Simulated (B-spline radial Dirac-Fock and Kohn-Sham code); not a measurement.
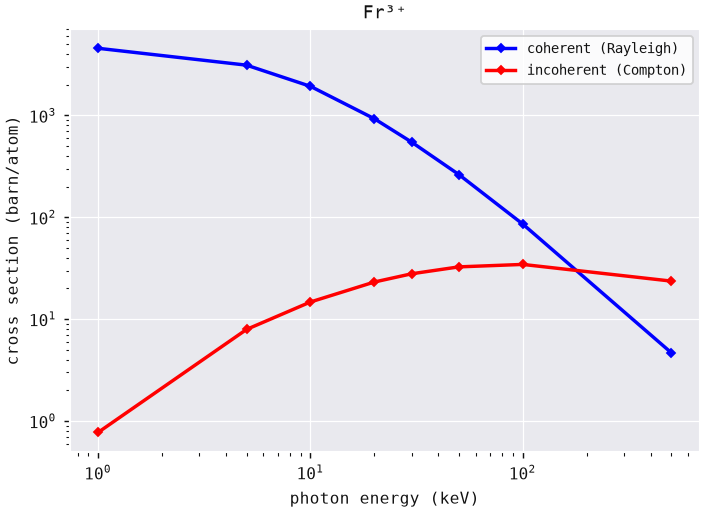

Figure. Coherent and incoherent photon scattering cross sections against photon energy, computed at the marked points and joined by straight lines. Species: Fr³⁺ in the configuration [Xe] 4f14 5d10 6s2 6p4. Method: Thomson × f² and Klein–Nishina × S on Dirac–Fock densities, without anomalous dispersion (computed with a B-spline radial atomic code).

Describe what the figure shows.

Coherent scattering falls from 4570 b at 1.00 keV to 4.68 b at 500 keV. Incoherent scattering is largest at 100 keV among the points computed (34.4 b), and it overtakes the coherent part between 100 keV and 500 keV.
